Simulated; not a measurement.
**Phonons of GaAgMo in the AlB2 type**

The plan: relax GaAgMo in the AlB2 type, check its phonons, and, if the lattice is stable, compute its Eliashberg function and ρ(T).

Main program and level: unnamed code; DFT PBE, scalar-relativistic, plane waves, PAW; PAW set soft_1.

The structure was built from a prototype and need not be the compound's stable phase.

**1. Starting point**

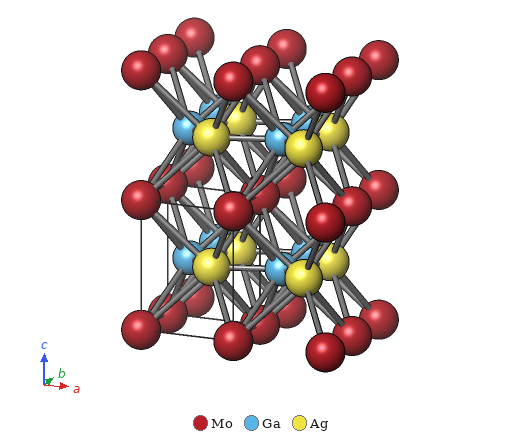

The cell as given, slightly off an axis (molybdenum red, gallium blue, silver yellow). 2×2×2 cells are drawn. Some periodic images of atoms are drawn too.

**2. Quick single point**

A single point on a coarse mesh shows the starting pressure, whether the crystal is a metal and what a step costs.

input.yaml

```yaml
crystal:
  lattice:
    - [3.86086, 0.0, 0.0]
    - [-1.93043, 3.3436, 0.0]
    - [0.0, 0.0, 4.0539]
  atoms:
    - { symbol: Mo, position: [0.0, 0.0, 0.0] }
    - { symbol: Ga, position: [0.33333333, 0.66666667, 0.5] }
    - { symbol: Ag, position: [0.66666667, 0.33333333, 0.5] }
kpoints:
  mp_grid: { grid: [6, 6, 4] }
hamiltonian:
  xc: pbe
  pseudopotentials: { kind: paw, paw: { folder: soft_1 } }
scf:
  occupations: { method: gaussian, width: 0.1 }
output:
  forces: true
  stress: true
  eigenvalues: true
```

Command:

```bash
dft run input.yaml --threads 4 --pin off --max-ram 12288MiB --backend cpu --events-out ev --progress --plain --runs-dir out
```

Numbers of over 12 decimals in the logs are rounded to 6 here.

Output:

```text
[the first part of the log is left out]
E sigma→0 (E₀):  -16326.473144 eV
Entropy (-TS):   -0.017023 eV (-5.674 meV/atom)
Fermi energy:    15.365884 eV
--- Per-component energies (eV) ---
  E_band       = -393.100439
  E_kinetic    = 997.845164
  E_local      = -4772.892246  (includes V_loc(G=0)·N_el)
  E_nonlocal   = 87.783730
  E_hartree    = 2416.169741
  E_xc         = -397.935485
  E_vxc        = -476.170346  (∫ρ·V_xc dr)
  E_paw        = -9156.177997  (= ΣΔE_a)
  E_vpaw       = -1062.007335  (= ΣTr[D̂ρ^β])
  E_aug_tail   = 0.000227  (compensation charges beyond the density's cutoff)
  E_ewald      = -5501.257766
  E_smearing   = -0.017023  (= −TS)
  E_closure    = 0.000000  (closes the sum)
  Σ components = -16326.481656   (vs F -16326.481656, Δ=0.00e0)
--- Forces (eV/Å), atoms counted from 1 ---
  atom   1  Mo     0.00000000     0.00000000     0.00000000
  atom   2  Ga     0.00000000     0.00000000     0.00000000
  atom   3  Ag    -0.00000000    -0.00000000     0.00000000
  max |Σ_I F_I| component: 1.85e-17 eV/Å
--- Stress (GPa, compression-positive) ---
       22.110615       0.000000       0.000000
       -0.000000      22.110615       0.000000
        0.000000       0.000000     -19.083010
  P = ⅓ Tr σ = 8.3794 GPa (83.794 kbar)
--- Band table (eV; the first three rows and the last of 21) ---
  k-point 0: bands = ["-77.9655", "-45.8658", "-41.5496", "-41.5496", "-41.2131", "-19.9458", "-19.8577", "-19.8577", "0.3845", "0.3845", "0.4343", "0.5070", "0.5070", "5.4936", "8.5823", "8.5823", "9.4823", "9.7901", "9.7901", "14.1449", "14.3421", "14.3421", "15.4763", "15.4763", "15.5181", "20.2227", "21.7606", "21.7606"]
  k-point 1: bands = ["-77.9655", "-45.8657", "-41.5496", "-41.5496", "-41.2132", "-19.9549", "-19.8573", "-19.8573", "0.3827", "0.3827", "0.4434", "0.5039", "0.5039", "5.9090", "8.5222", "8.5222", "9.7198", "9.7359", "9.7359", "12.7769", "14.6422", "14.6422", "15.1367", "15.4212", "15.4212", "21.1126", "21.1126", "21.3785"]
  k-point 2: bands = ["-77.9655", "-45.8656", "-41.5496", "-41.5496", "-41.2133", "-19.9639", "-19.8568", "-19.8568", "0.3810", "0.3810", "0.4525", "0.5006", "0.5006", "6.4344", "8.4723", "8.4723", "9.6681", "9.6681", "10.4953", "10.7445", "15.1594", "15.1594", "15.2085", "15.2085", "15.4068", "20.4286", "20.4286", "22.1614"]
  k-point 20: bands = ["-77.9649", "-45.8631", "-41.5529", "-41.5507", "-41.2136", "-19.9565", "-19.8829", "-19.8814", "0.2377", "0.3403", "0.4688", "0.5130", "0.5156", "7.5646", "9.2219", "9.5254", "9.5332", "9.7238", "11.0914", "11.3229", "13.3480", "13.6836", "14.0408", "15.7730", "17.4106", "18.2248", "18.4138", "18.4677"]
```

Elapsed: 1.1 s, on 4 threads of Arm Neoverse V2, shared host; peak memory 0.36 GiB.

This step gave:

```yaml
pressure: 8.379 GPa
volume_per_atom: 17.44 Å³/atom
metallic_on_mesh: yes
gap_on_the_k_mesh: 0 eV
```

The start is at 8.4 GPa on this mesh and has no gap.

**3. Rough relaxation**

The start is far from rest, so a relaxation with loose thresholds does the first part.

input.yaml, as its differences from that of step 2:

```diff
@@ -10,3 +10,3 @@
 kpoints:
-  mp_grid: { grid: [6, 6, 4] }
+  mp_grid: { grid: [6, 6, 6] }
 hamiltonian:
@@ -20 +20,6 @@
   eigenvalues: true
+relax:
+  adjacent_minimum: "off"
+  f_tol: 0.05
+  max_steps: 80
+  cell: { stress_tol: 0.5 }
```

Output:

```text
[...]
Crystal: 3 atoms, lattice volume = 52.332 Å³
Basis set: ecut = 420 eV, 1033 PW (Γ), exchange–correlation on 54×54×60 points (8 copies of the dense FFT grid, shifted against one another)
Bands: 28, of which v1, the nominal top of the filled ones, is band 23 counted from 1 (22 counted from 0)
Symmetry: 12 space group operations
[...]
k-points: 28 of 216 (time reversal used)
[...]
SCF iter   1: F=—  HF=-16329.130979 eV  |F-HF|=—  |Δ(HF+E_count)|=         —  Δρ=1.17e-1  dr2=1.20e1  ethr=3.10e-3  ⟨swp⟩=5.1  Hψ=2808  notcnv=0
[...]
SCF iter  10: F=-16326.494212 eV  HF=-16326.494212 eV  |F-HF|=6.30e-9  |Δ(HF+E_count)|=   8.05e-8  Δρ=5.93e-6  dr2=1.85e-8  ethr=2.17e-10  ⟨swp⟩=5.8  Hψ=2975  notcnv=0
SCF 1 converged in 10 iterations: F = -16326.494212 eV  dr2 = 1.85e-8
[...]
relax step   1: F+E_penalty+E_count = -16326.49421243 eV  Δ(F+E_penalty+E_count) = +0.000e0 eV  max|allowed force component| = 1.542e-16 eV/Å  Δτ_max = 0.0000 Å  P = +8.248 GPa  Ω = 52.332 Å³  (10 SCF iters, dr2 threshold 1.00e-7 eV, accepted)
Crystal: 3 atoms, lattice volume = 52.775 Å³
Basis set: ecut = 420 eV, 1057 PW (Γ), exchange–correlation on 54×54×60 points (8 copies of the dense FFT grid, shifted against one another)
[...]
iter 1 solved again at ethr=2.03e-5 eV; its pass at ethr=3.10e-3 eV (dr2=9.34e-3 eV) is discarded
[...]
SCF iter   7: F=-16327.115914 eV  HF=-16327.115914 eV  |F-HF|=3.00e-8  |Δ(HF+E_count)|=   1.92e-7  Δρ=9.48e-6  dr2=6.64e-8  ethr=6.52e-10  ⟨swp⟩=7.1  Hψ=3885  notcnv=0
SCF 2 converged in 7 iterations: F = -16327.115914 eV  dr2 = 6.64e-8
relax step   2: F+E_penalty+E_count = -16327.11591364 eV  Δ(F+E_penalty+E_count) = -6.217e-1 eV  max|allowed force component| = 1.419e-16 eV/Å  Δτ_max = 0.0000 Å  P = +2.341 GPa  Ω = 52.775 Å³  energy of the carried Pulay correction = -4.567e-4 eV  (7 SCF iters, dr2 threshold 3.00e-7 eV, accepted)
Crystal: 3 atoms, lattice volume = 51.854 Å³
Basis set: ecut = 420 eV, 997 PW (Γ), exchange–correlation on 54×54×60 points (8 copies of the dense FFT grid, shifted against one another)
[...]
SCF iter   7: F=-16327.518111 eV  HF=-16327.518111 eV  |F-HF|=3.88e-8  |Δ(HF+E_count)|=   5.44e-7  Δρ=1.92e-5  dr2=1.81e-7  ethr=6.52e-10  ⟨swp⟩=8.0  Hψ=4178  notcnv=0
SCF 3 converged in 7 iterations: F = -16327.518111 eV  dr2 = 1.81e-7
relax step   3: F+E_penalty+E_count = -16327.51811080 eV  Δ(F+E_penalty+E_count) = -4.022e-1 eV  max|allowed force component| = 1.079e-16 eV/Å  Δτ_max = 0.0000 Å  P = +1.221 GPa  Ω = 51.854 Å³  energy of the carried Pulay correction = -2.376e-4 eV  (7 SCF iters, dr2 threshold 3.00e-7 eV, accepted)
[... from here on, the SCF cycles and remarks between the steps are left out ...]
relax step   4: F+E_penalty+E_count = -16327.84190632 eV  Δ(F+E_penalty+E_count) = -3.238e-1 eV  max|allowed force component| = 1.573e-16 eV/Å  Δτ_max = 0.0000 Å  P = +0.923 GPa  Ω = 50.815 Å³  energy of the carried Pulay correction = +5.190e-5 eV  (7 SCF iters, dr2 threshold 3.00e-7 eV, accepted)
relax step   5: F+E_penalty+E_count = -16328.11857792 eV  Δ(F+E_penalty+E_count) = -2.767e-1 eV  max|allowed force component| = 2.344e-16 eV/Å  Δτ_max = 0.0000 Å  P = +1.438 GPa  Ω = 49.691 Å³  energy of the carried Pulay correction = +3.952e-4 eV  (7 SCF iters, dr2 threshold 3.00e-7 eV, accepted)
relax step   6: F+E_penalty+E_count = -16328.44971664 eV  Δ(F+E_penalty+E_count) = -3.311e-1 eV  max|allowed force component| = 1.141e-16 eV/Å  Δτ_max = 0.0000 Å  P = +1.620 GPa  Ω = 48.635 Å³  energy of the carried Pulay correction = +7.137e-4 eV  (8 SCF iters, dr2 threshold 3.00e-7 eV, accepted)
relax step   7: F+E_penalty+E_count = -16328.67251481 eV  Δ(F+E_penalty+E_count) = -2.228e-1 eV  max|allowed force component| = 3.701e-17 eV/Å  Δτ_max = 0.0000 Å  P = +3.931 GPa  Ω = 47.320 Å³  energy of the carried Pulay correction = +1.184e-3 eV  (6 SCF iters, dr2 threshold 3.00e-7 eV, accepted)
relax step   8: F+E_penalty+E_count = -16328.70100679 eV  Δ(F+E_penalty+E_count) = -2.849e-2 eV  max|allowed force component| = 4.318e-17 eV/Å  Δτ_max = 0.0000 Å  P = -2.005 GPa  Ω = 48.884 Å³  energy of the carried Pulay correction = +2.328e-4 eV  (6 SCF iters, dr2 threshold 3.00e-7 eV, accepted)
relax step   9: F+E_penalty+E_count = -16328.71091404 eV  Δ(F+E_penalty+E_count) = -9.907e-3 eV  max|allowed force component| = 1.511e-16 eV/Å  Δτ_max = 0.0000 Å  P = -0.030 GPa  Ω = 48.310 Å³  energy of the carried Pulay correction = +5.696e-4 eV  (6 SCF iters, dr2 threshold 3.00e-7 eV, accepted)
relax step  10: F+E_penalty+E_count = -16328.72677234 eV  Δ(F+E_penalty+E_count) = -1.586e-2 eV  max|allowed force component| = 1.634e-16 eV/Å  Δτ_max = 0.0000 Å  P = +0.603 GPa  Ω = 48.310 Å³  stress off target by 8.35e-1 GPa  SCF on the basis re-selected at this cell (its energy is not comparable with the rows above)  (6 SCF iters)
relax step  11: F+E_penalty+E_count = -16328.72729729 eV  Δ(F+E_penalty+E_count) = -5.250e-4 eV  max|allowed force component| = 6.168e-18 eV/Å  Δτ_max = 0.0000 Å  P = +0.050 GPa  Ω = 48.486 Å³  energy of the carried Pulay correction = -8.009e-5 eV  (6 SCF iters, dr2 threshold 3.00e-7 eV, accepted)
[...]
SCF iter   7: F=-16328.727374 eV  HF=-16328.727374 eV  |F-HF|=3.64e-12  |Δ(HF+E_count)|=  5.46e-12  Δρ=2.73e-9  dr2=2.55e-15  ethr=1.00e-12  ⟨swp⟩=1.0  Hψ=1680  notcnv=0
SCF 12 converged in 7 iterations: F = -16328.727374 eV  dr2 = 2.55e-15
relax step  12: F+E_penalty+E_count = -16328.72737413 eV  Δ(F+E_penalty+E_count) = -7.684e-5 eV  max|allowed force component| = 0.000e0 eV/Å  Δτ_max = 0.0000 Å  P = +0.049 GPa  Ω = 48.486 Å³  stress off target by 8.38e-2 GPa  SCF on the basis re-selected at this cell (its energy is not comparable with the rows above)  (7 SCF iters)
[...]
SCF converged after 7 iterations
Free energy (F): -16328.727374 eV
[...]
Internal energy: -16328.708936 eV  (E = F + TS)
E sigma→0 (E₀):  -16328.718155 eV
Entropy (-TS):   -0.018439 eV (-6.146 meV/atom)
Fermi energy:    16.787619 eV
[...]
--- Stress (GPa, compression-positive) ---
        0.083838       0.000000       0.000000
        0.000000       0.083838       0.000000
        0.000000       0.000000      -0.021027
  P = ⅓ Tr σ = 0.0489 GPa (0.489 kbar)
--- Band table (eV; the first three rows and the last of 28) ---
  k-point 0: bands = [... 19 lower, 14.2441, 14.2737, 14.2737, 18.3599, 18.3599, 18.4459, 20.6938, 20.6938, ... 1 higher]
  k-point 1: bands = [... 19 lower, 14.9436, 14.9436, 15.1257, 17.2207, 17.2207, 18.7555, 21.9466, 21.9587, ... 1 higher]
  k-point 2: bands = [... 19 lower, 15.9201, 15.9486, 15.9486, 16.3353, 16.3353, 19.6831, 19.8210, 21.5299, ... 1 higher]
  k-point 27: bands = [... 19 lower, 14.4802, 14.6534, 15.7901, 16.6608, 18.2130, 18.7531, 18.9681, 18.9814, ... 1 higher]
--- Relaxed structure (10 steps of the walk, 10 accepted, 2 SCFs on fresh bases) ---
  F+E_penalty+E_count = -16328.72737413 eV   max|allowed force component| = 0.000e0 eV/Å   (the final SCF, on the basis selected at the relaxed cell)
  cell:  # Å, volume = 48.4856 Å³
    - [4.456290, 0, 0.0]
    - [-2.228145, 3.859261, 0.0]
    - [0.0, 0.0, 2.819258]
  atoms:
    - { symbol: Mo, position: [0, 0, 0.0] }
    - { symbol: Ga, position: [0.333333, 0.666667, 0.500000] }
    - { symbol: Ag, position: [0.666667, 0.333333, 0.500000] }
```

Run time: 16 s. Hardware: 4 threads; peak memory 0.41 GiB.

The steps of the relaxation:

```tsv
step	energy less that of the first step (eV)	largest force component (eV/Å)	pressure (GPa)	volume (Å³)
1	0.0000	0.0000	8.25	52.33
2	-0.6217	0.0000	2.34	52.77
3	-1.0239	0.0000	1.22	51.85
4	-1.3477	0.0000	0.92	50.81
5	-1.6244	0.0000	1.44	49.69
6	-1.9555	0.0000	1.62	48.64
7	-2.1783	0.0000	3.93	47.32
8	-2.2068	0.0000	-2.01	48.88
9	-2.2167	0.0000	-0.03	48.31
10*	-2.2326	0.0000	0.60	48.31
11	-2.2331	0.0000	0.05	48.49
12*	-2.2332	0.0000	0.05	48.49
```

Relaxation steps marked * repeat the geometry before them on a plane-wave basis chosen anew for their cell, so energy and pressure can jump there.

Forces are held to the 12 operations that the run works with; a distortion that breaks them can't arise in this run.

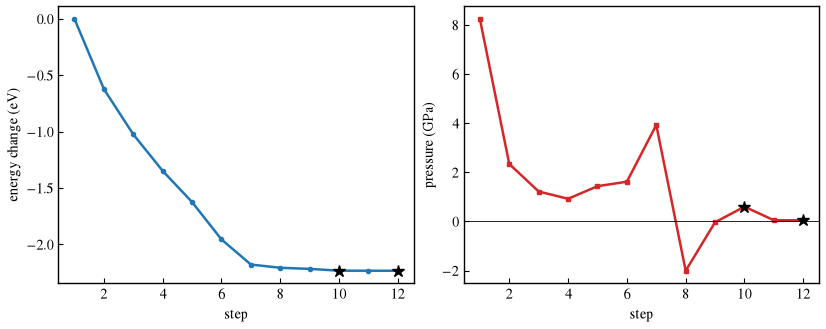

Energy and pressure along the relaxation. Stars mark steps on a basis chosen anew.

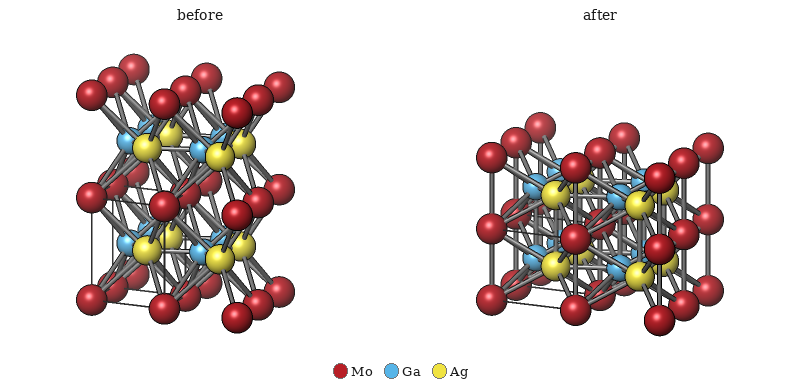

The structure before and after the relaxation, drawn at the same scale.

```tsv
cell as run	before	after	change
a (Å)	3.861	4.456	+15.4 %
b (Å)	3.861	4.456	+15.4 %
c (Å)	4.054	2.819	-30.5 %
volume (Å³/atom)	17.44	16.16	-7.4 %
```

Final coordinates:

```xyz
3
Lattice="4.4563 0.0000 0.0000 -2.2281 3.8593 0.0000 0.0000 0.0000 2.8193" Properties=species:S:1:pos:R:3 pbc="T T T"
Mo    0.0000    0.0000    0.0000
Ga    0.0000    2.5728    1.4096
Ag    2.2281    1.2864    1.4096
```

This step gave:

```
pressure        : 0.04888 GPa
volume per atom : 16.16 Å³/atom
```

The largest force is now zero by symmetry and the largest stress component 0.084 GPa.

**4. Relaxing cell and atoms**

The structure is brought to rest under this functional.

input.yaml, the sections that differ from step 3:

```yaml
crystal:
  lattice:
    - [4.4562901976, 0.0, 0.0]
    - [-2.2281450988, 3.8592605177, 0.0]
    - [0.0, 0.0, 2.8192578191]
  atoms:
    - { symbol: Mo, position: [0.0, 0.0, 0.0] }
    - { symbol: Ga, position: [0.3333333333, 0.6666666667, 0.5] }
    - { symbol: Ag, position: [0.6666666667, 0.3333333333, 0.5] }
kpoints:
  mp_grid: { grid: [9, 9, 10] }
relax:
  adjacent_minimum: "off"
  f_tol: 0.005
  max_steps: 80
  cell: { stress_tol: 0.05 }
# hamiltonian, scf, output: as in step 3
```

Output:

```text
[the first part of the log is left out]
  E_vxc        = -476.818121  (∫ρ·V_xc dr)
  E_paw        = -9156.563213  (= ΣΔE_a)
  E_vpaw       = -1062.879486  (= ΣTr[D̂ρ^β])
  E_aug_tail   = 0.000245  (compensation charges beyond the density's cutoff)
  E_ewald      = -5866.437046
  E_smearing   = -0.013843  (= −TS)
  E_closure    = 0.000000  (closes the sum)
  Σ components = -16328.741777   (vs F -16328.741777, Δ=0.00e0)
[...]
--- Stress (GPa, compression-positive) ---
       -0.020735       0.000000       0.000000
        0.000000      -0.020735       0.000000
        0.000000       0.000000      -0.022119
  P = ⅓ Tr σ = -0.0212 GPa (-0.212 kbar)
--- Band table (eV; the first three rows and the last of 72) ---
[...]
--- Relaxed structure (3 steps of the walk, 3 accepted, 1 SCFs on fresh bases) ---
[...]
cell:  # Å, volume = 48.5045 Å³
    - [4.458798, 0.0, 0.0]
    - [-2.229399, 3.861432, 0.0]
    - [0.0, 0.0, 2.817190]
  atoms:
    - { symbol: Mo, position: [0, 0, 0.0] }
    - { symbol: Ga, position: [0.333333, 0.666667, 0.500000] }
    - { symbol: Ag, position: [0.666667, 0.333333, 0.500000] }
```

Run time: 10 s. Hardware: 4 threads; peak memory 0.47 GiB.

Little changed from the start: no atom moved by 0.005 Å and no cell edge by 0.1 %.

Numbers from this step:

* pressure: -0.02120 GPa
* volume per atom: 16.17 Å³/atom

The largest force is now zero by symmetry and the largest stress component 0.022 GPa.

**5. Tight relaxation**

No force is left; the cell is relaxed once more with another smearing and tight thresholds.

input.yaml, the sections that differ from step 4:

```yaml
crystal:
  lattice:
    - [4.458797696, 0.0, 0.0]
    - [-2.229398848, 3.8614320751, 0.0]
    - [0.0, 0.0, 2.8171903954]
  atoms:
    - { symbol: Mo, position: [0.0, 0.0, 0.0] }
    - { symbol: Ga, position: [0.3333333333, 0.6666666667, 0.5] }
    - { symbol: Ag, position: [0.6666666667, 0.3333333333, 0.5] }
scf:
  occupations: { method: methfessel_paxton, width: 0.2 }
relax:
  adjacent_minimum: "off"
  f_tol: 0.001
  max_steps: 60
  cell: { stress_tol: 0.01 }
# kpoints, hamiltonian, output: as in step 4
```

Output:

```text
[the first part of the log is left out]
  E_vxc        = -476.834770  (∫ρ·V_xc dr)
  E_paw        = -9156.552276  (= ΣΔE_a)
  E_vpaw       = -1062.862972  (= ΣTr[D̂ρ^β])
  E_aug_tail   = 0.000245  (compensation charges beyond the density's cutoff)
  E_ewald      = -5867.066644
  E_smearing   = 0.004787  (= −TS)
  E_closure    = 0.000000  (closes the sum)
  Σ components = -16328.733258   (vs F -16328.733258, Δ=0.00e0)
[...]
--- Stress (GPa, compression-positive) ---
       -0.000217       0.000000       0.000000
       -0.000000      -0.000217       0.000000
        0.000000      -0.000000       0.000348
  P = ⅓ Tr σ = -0.0000 GPa (-0.000 kbar)
--- Band table (eV; the first three rows and the last of 72) ---
[...]
--- Relaxed structure (4 steps of the walk, 4 accepted, 1 SCFs on fresh bases) ---
[...]
cell:  # Å, volume = 48.4879 Å³
    - [4.457531, 0, 0]
    - [-2.228766, 3.860335, 0]
    - [0, 0, 2.817822]
  atoms:
    - { symbol: Mo, position: [0, 0, 0] }
    - { symbol: Ga, position: [0.333333, 0.666667, 0.500000] }
    - { symbol: Ag, position: [0.666667, 0.333333, 0.500000] }
```

Elapsed: 12 s, on 4 threads; peak memory 0.46 GiB.

Little changed from the start: no atom moved by 0.005 Å and no cell edge by 0.1 %.

This step gave:

| Property | Result |
| --- | --- |
| pressure | -2.82e-5 GPa |
| volume per atom | 16.16 Å³/atom |

The largest force is now zero by symmetry and the largest stress component 3.5e-4 GPa, small enough for phonons.

(Part 1 of 3 ends here.)

[Logs are printed without paths, hosts, clocks, repeated set-up lines and the standing remarks that a program may print on its own settings, such as how far it seeks lower states.]

[Hosts, paths, dates, database ids (printed as entryN), source tags and the programs' standing remarks are cut or masked in the printed files.]
